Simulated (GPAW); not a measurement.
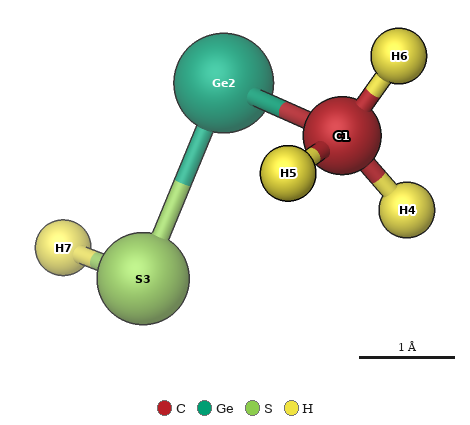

The input geometry (ball-and-stick view, seen at a tilt; atoms are numbered from 1 in the order of the input). Sticks mark near contacts. Bond lengths as drawn: C–Ge 2.03 Å, C–H 1.09 Å, Ge–S 2.24 Å and H–S 1.33 Å.

# CH₄GeS: property calculation

System: CH₄GeS.
Method: SVWN5/real-space grid, RKS, scalar-relativistic datasets (GPAW 26.7.0).

The geometry comes from this level: GFN2-xTB.

**Input (molecule_sp.py)**
```python
import numpy as np
from ase import Atoms
from ase.io import write
from ase.units import Bohr, Debye
from gpaw import GPAW, setup_paths
from gpaw.atom.configurations import parameters
from gpaw.atom.generator import Generator

# Structure
positions_bohr = np.array(
              [[ -1.654474,   1.286299,  -0.508771],
               [  0.473074,  -0.137119,   2.346605],
               [  2.943078,  -2.430679,  -0.221778],
               [ -2.547030,  -0.232928,  -1.575389],
               [ -0.479461,   2.355638,  -1.818842],
               [ -3.134035,   2.537940,   0.188292],
               [  4.398848,  -3.379133,   1.589902]])
mol = Atoms('CGeSHHHH', positions=positions_bohr * Bohr)
mol.center(vacuum=5.0)

# No datasets are shipped for this functional: make them
for symbol in ['C', 'Ge', 'H', 'S']:
    Generator(symbol, xcname='LDA_X+LDA_C_VWN', scalarrel=True, nofiles=True, txt=None).run(**parameters[symbol])
setup_paths.insert(0, '.')

# GPAW settings
calc = GPAW(mode='fd',
            h=0.2,
            xc='LDA_X+LDA_C_VWN',
            maxiter=100,
            poissonsolver={'name': 'MomentCorrectionPoissonSolver', 'poissonsolver': 'fast', 'moment_corrections': 9},
            txt='-')
mol.calc = calc

energy = mol.get_potential_energy()
print(f'Energy                  {energy:.5f} eV')
forces = mol.get_forces()
print('Forces (eV/Ang)')
for symbol, f in zip(mol.symbols, forces):
    print(f'{symbol:2} {f[0]:9.4f} {f[1]:9.4f} {f[2]:9.4f}')
dipole = mol.get_dipole_moment() / Debye
print(f'Dipole = {np.linalg.norm(dipole):.3f} D')

# Non-self-consistent energies
nsc = {}
for xc in ['revTPSS', 'TPSS', 'MGGA_X_R2SCAN+MGGA_C_R2SCAN', 'PBE', 'PW91', 'M06-L', 'GGA_XC_XLYP', 'GGA_X_SOGGA11+GGA_C_SOGGA11', 'GGA_X_N12+GGA_C_N12', 'GGA_X_B88+GGA_C_P86', 'HCTH407']:
    nsc[xc] = energy + calc.get_xc_difference(xc)
    print(f'{xc:32} {nsc[xc]:12.4f} eV')
write('density.cube', mol, data=calc.get_all_electron_density(gridrefinement=2) * Bohr**3)
```

Launch command:
```bash
python3 -u molecule_sp.py | tee molecule_sp.out
```

**What the program printed**
```
__  _  _
 | _ |_)|_||  |
 |__||  | ||/\| - 26.7.0

units:  Angstrom and eV
cores:  1
OpenMP: False

Versions:
  Python: 3.12.14
  ASE:    3.29.0
  Numpy:  2.5.5
  Scipy:  1.18.1
  Libxc:  7.0.0

        _gpaw.cpython-312-aarch64-linux-gnu.so

Input parameters:
  mode=FD(),
  h=0.2,
  maxiter=100,
  poissonsolver=PoissonSolver(name='MomentCorrectionPoissonSolver', poissonsolver='fast', moment_corrections=9),
  xc=XC(name='LDA_X+LDA_C_VWN')

Diagonalizing LCAO Hamiltonian
Converting LCAO to fd mode
         .---------------------------------.
        /|                                 |
       / |                                 |
      /  |                                 |
     /   |                                 |
    /    |                                 |
   /     |                                 |
  /      |                                 |
 *       |                                 |
 |       |                                 |
 |       |            Ge                   |
 |       |        H C                      |
 |       |           H  S H                |
 |       |        H                        |
 |       |                                 |
 |       .---------------------------------.
 |      /                                 /
 |     /                                 /
 |    /                                 /
 |   /                                 /
 |  /                                 /
 | /                                 /
 |/                                 /
 *---------------------------------*

Atoms  # Å, Bohr magnetons
|   | symbol |        x |        y |        z |    initial magnetic moments |
|---|--------|----------|----------|----------|-----------------------------|
| 0 |      C | 5.782950 | 7.468840 | 5.693260 | ( 0.0000,  0.0000,  0.0000) |
| 1 |     Ge | 6.908800 | 6.715600 | 7.204260 | ( 0.0000,  0.0000,  0.0000) |
| 2 |      S | 8.215870 | 5.501900 | 5.845130 | ( 0.0000,  0.0000,  0.0000) |
| 3 |      H | 5.310630 | 6.664900 | 5.128830 | ( 0.0000,  0.0000,  0.0000) |
| 4 |      H | 6.404740 | 8.034710 | 5.000000 | ( 0.0000,  0.0000,  0.0000) |
| 5 |      H | 5.000000 | 8.131180 | 6.062130 | ( 0.0000,  0.0000,  0.0000) |
| 6 |      H | 8.986230 | 5.000000 | 6.803830 | ( 0.0000,  0.0000,  0.0000) |

Unit cell  # Å
| periodic |         x |         y |         z |   lengths |    angles |
|----------|-----------|-----------|-----------|-----------|-----------|
|       no | 13.986230 |  0.000000 |  0.000000 | 13.986230 | 90.000000 |
|       no |  0.000000 | 13.131180 |  0.000000 | 13.131180 | 90.000000 |
|       no |  0.000000 |  0.000000 | 12.204260 | 12.204260 | 90.000000 |

Number of symmetries: 1
Symmetry operations  # r_c * U_cc + t_c -> r_c
|   | kind |            matrix            |
|---|------|------------------------------|
| 0 |  E   |  1, 0, 0,  0, 1, 0,  0, 0, 1 |

BZ-sampling:
  Number of BZ points: 1
  Number of IBZ points: 1

  Monkhorst-Pack size: [1, 1, 1]
  Monkhorst-Pack shift: [0, 0, 0]

K-points  # in reciprocal-cell coordinates
|   |                                coordinates |     weight |
|---|--------------------------------------------|------------|
| 0 | (  0.00000000,   0.00000000,   0.00000000) | 1.00000000 |

Uniform wave function grid shape: (np.int64(67), np.int64(63), np.int64(59))
Spin-components: 1 (collinear spins)
Bands:           15
Projectors:      27
Spin-degeneracy: 2
Datatype:        float64

  Storage: CPU
  Wave functions: 29_884_680 bytes (29_884_680 per core)

Parallelization:
  kpt:    1
  domain: 1
  band:   1

Density:
  Valence electrons: 18.0
  Components: 1
  Grid points: [68 64 60]
  Charge: 0.0  # |e|

Potential:
  Grid points: [68 64 60]

species:
  C:
    name:    Carbon
    Z:       6.0
    valence: 4
    core:    2
    charge:  0.0  # [|e|]
    file:    C.LDA_X+LDA_C_VWN
    compensation charges:
      type: gauss
      rc: 0.20  # [Å]
      lmax: 2
    cutoffs:
      filter: 1.14  # [Å]
      core: 1.14  # [Å]
    projectors
    | kind |    occ | energy [eV] | rcut [Å] |
    |------|--------|-------------|----------|
    |   2s |  2.000 |     -13.640 |    0.635 |
    |   2p |  2.000 |      -5.415 |    0.635 |
    |    s |        |      13.571 |    0.635 |
    |    p |        |      21.796 |    0.635 |
    |    d |        |       0.000 |    0.635 |

    Using partial waves for C as LCAO basis

  Ge:
    name:    Germanium
    Z:       32.0
    valence: 4
    core:    28
    charge:  0.0  # [|e|]
    file:    Ge.LDA_X+LDA_C_VWN
    compensation charges:
      type: gauss
      rc: 0.32  # [Å]
      lmax: 2
    cutoffs:
      filter: 1.77  # [Å]
      core: 3.42  # [Å]
    projectors
    | kind |    occ | energy [eV] | rcut [Å] |
    |------|--------|-------------|----------|
    |   4s |  2.000 |     -11.941 |    1.005 |
    |   4p |  2.000 |      -4.047 |    1.005 |
    |    s |        |      15.270 |    1.005 |
    |    p |        |      23.165 |    1.005 |
    |    d |        |       0.000 |    1.005 |

    Using partial waves for Ge as LCAO basis

  S:
    name:    Sulfur
    Z:       16.0
    valence: 6
    core:    10
    charge:  0.0  # [|e|]
    file:    S.LDA_X+LDA_C_VWN
    compensation charges:
      type: gauss
      rc: 0.24  # [Å]
      lmax: 2
    cutoffs:
      filter: 1.77  # [Å]
      core: 1.66  # [Å]
    projectors
    | kind |    occ | energy [eV] | rcut [Å] |
    |------|--------|-------------|----------|
    |   3s |  2.000 |     -17.280 |    0.974 |
    |   3p |  4.000 |      -7.107 |    0.979 |
    |    s |        |       9.931 |    0.974 |
    |    p |        |      20.104 |    0.979 |
    |    d |        |       0.000 |    0.900 |

    Using partial waves for S as LCAO basis

  H:
    name:    Hydrogen
    Z:       1.0
    valence: 1
    core:    0
    charge:  0.0  # [|e|]
    file:    H.LDA_X+LDA_C_VWN
    compensation charges:
      type: gauss
      rc: 0.15  # [Å]
      lmax: 2
    cutoffs:
      filter: 0.85  # [Å]
      core: 0.53  # [Å]
    projectors
    | kind |    occ | energy [eV] | rcut [Å] |
    |------|--------|-------------|----------|
    |   1s |  1.000 |      -6.354 |    0.476 |
    |    s |        |      20.858 |    0.476 |
    |    p |        |       0.000 |    0.476 |

    Using partial waves for H as LCAO basis

Reference energy: -68910.260498  # eV

eigensolver:
  PPCG
  Converge bands: occupied
  niter=2

density mixing:
  MSR1-Mixer
  Pratt-step length: 0.05
  Maximum mixing coefficient: 0.75
  Old densities: 10
  SVD Regularization: 0.005
  Good broyden scale: 1.0
  Trust region scale: 1.0
  Backstep threshold: 4.0
  History deletion threshold: 6.0
  Fourier metric: weight=20.0, sigma=0.015

occupation numbers:
  # Zero width

FastPoissonSolver using
    Stencil: 6*3+1=19 point O(h^6) finite-difference Laplacian
    FFT axes: []
    FST axes: [np.int64(2), np.int64(1), np.int64(0)]

    1 moment corrections:
      [center] range(0, 9)
xc functional:
  name: None
interpolation: tri-quintic # 5. degree polynomial

Initialization done in: 6.422 s

convergence criteria:
- Maximum [total energy] change in last 3 cyles: 0.0005 eV / valence electron
- Maximum integral of absolute [dens]ity change: 0.0001 electrons / valence electron
- Maximum integral of absolute [eigenst]ate change: 4e-08 eV^2 / valence electron
maximum number of iterations: 100

SCF iterations
|iter     |     time |      energy | eigst |  dens |
|---------|----------|-------------|-------|-------|
|iter:   1| 00:00:08 |  -37.006766 | +1.04 |       |
|iter:   2| 00:00:09 |  -36.171352 | -0.06 | -0.62 |
|iter:   3| 00:00:11 |  -32.891423 | +0.41 | -0.66 |
|iter:   4| 00:00:13 |  -32.833616 | -0.32 | -1.24 |
|iter:   5| 00:00:14 |  -32.821866 | -1.22 | -1.58 |
|iter:   6| 00:00:16 |  -32.814571 | -1.72 | -1.92 |
|iter:   7| 00:00:18 |  -32.814603c| -2.78 | -2.53 |
|iter:   8| 00:00:20 |  -32.814646c| -3.59 | -2.84 |
|iter:   9| 00:00:22 |  -32.814648c| -4.45 | -3.55 |
|iter:  10| 00:00:24 |  -32.814649c| -5.13 | -3.98 |
|iter:  11| 00:00:26 |  -32.814649c| -5.83 | -4.49c|
|iter:  12| 00:00:28 |  -32.814649c| -6.42 | -4.96c|
|iter:  13| 00:00:30 |  -32.814649c| -7.14 | -5.33c|
|iter:  14| 00:00:31 |  -32.814649c| -7.52c| -5.64c|

Converged in 14 steps
SCF loop duration: 25.382 s (1.813 s/step)
Energy contributions relative to reference atoms: (reference = -68910.260498)

Energy contributions:
  Kinetic:          39.336273
  Coulomb:         -42.674902
  Zero:              0.275988
  External:          0.000000
  Xc:              -29.752008
  Entropy:           0.000000
  Spinorbit:         0.000000
  ----------------------------
  Free energy:     -32.814649
  Extrapolated:    -32.814649

dipole moment: (-0.087622, 0.085484, 0.107499)  # |e|*Ang

Fermi level: -4.541
Eigenvalues  # (at kpt = [0.000, 0.000, 0.000])
| band index |      eig [eV] | occ [0-2] |
|------------|---------------|-----------|
|          0 |       -18.327 |     2.000 |
|          1 |       -16.948 |     2.000 |
|          2 |       -12.303 |     2.000 |
|          3 |       -10.170 |     2.000 |
|          4 |        -9.861 |     2.000 |
|          5 |        -9.401 |     2.000 |
|          6 |        -7.625 |     2.000 |
|          7 |        -6.810 |     2.000 |
|          8 |        -5.804 |     2.000 |
|          9 |        -3.278 |     0.000 |
|         10 |        -0.862 |     0.000 |
|         11 |        -0.727 |     0.000 |
|         12 |        -0.249 |     0.000 |
|         13 |         0.443 |     0.000 |
|         14 |         0.634 |     0.000 |

Gap: 2.527 eV
Transition (v -> c):
  (s=0, k=0, n=8, [0.00, 0.00, 0.00]) -> (s=0, k=0, n=9, [0.00, 0.00, 0.00])
No difference between direct/indirect transitions
vacuum-level: 0.000  # V
Energy                  -32.81465 eV

Forces  # eV/Ang
|        x |        y |        z |
|----------|----------|----------|
|  0.38640 | -0.28641 |  0.50957 |  # C    0
| -0.16499 |  0.07095 | -0.45576 |  # Ge   1
| -0.64061 |  0.50898 | -0.47039 |  # S    2
| -0.12368 | -0.32444 | -0.16134 |  # H    3
|  0.31323 |  0.16763 | -0.23226 |  # H    4
| -0.14793 |  0.13060 |  0.24543 |  # H    5
|  0.36248 | -0.24408 |  0.56861 |  # H    6

Force computation time: 0.063  # s
Forces (eV/Ang)
C     0.3864   -0.2864    0.5096
Ge   -0.1650    0.0710   -0.4558
S    -0.6406    0.5090   -0.4704
H    -0.1237   -0.3244   -0.1613
H     0.3132    0.1676   -0.2323
H    -0.1479    0.1306    0.2454
H     0.3625   -0.2441    0.5686
Dipole = 0.783 D
revTPSS                             -148.5024 eV
TPSS                                -167.7402 eV
MGGA_X_R2SCAN+MGGA_C_R2SCAN         -165.6414 eV
PBE                                 -153.3944 eV
PW91                                -166.2594 eV
M06-L                               -164.6510 eV
GGA_XC_XLYP                         -182.4990 eV
GGA_X_SOGGA11+GGA_C_SOGGA11         -169.5840 eV
GGA_X_N12+GGA_C_N12                 -195.1063 eV
GGA_X_B88+GGA_C_P86                 -177.0660 eV
HCTH407                             -198.9138 eV
```

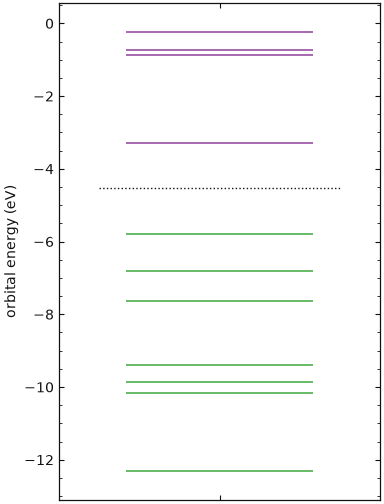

Orbital energies near the frontier; the dotted line parts filled from empty levels, and levels within 0.02 eV of each other stand side by side. Highest filled −5.80 eV, lowest empty −3.28 eV, 2.52 eV apart.

**Summary**

- outcome: converged
- energy relative to the program's reference atoms: −32.8146 eV
- largest force: 0.944 eV/Å
- HOMO: −5.80 eV
- LUMO: −3.28 eV
- dipole moment: 0.78 D
- hardware: 1 thread of Arm Neoverse V1, 24 GiB of memory available, shared host
- wall time: 55 s
- peak memory: 0.83 GiB

**Notes**

Further notes kept with the run: datasets made with stock radii, not tested.
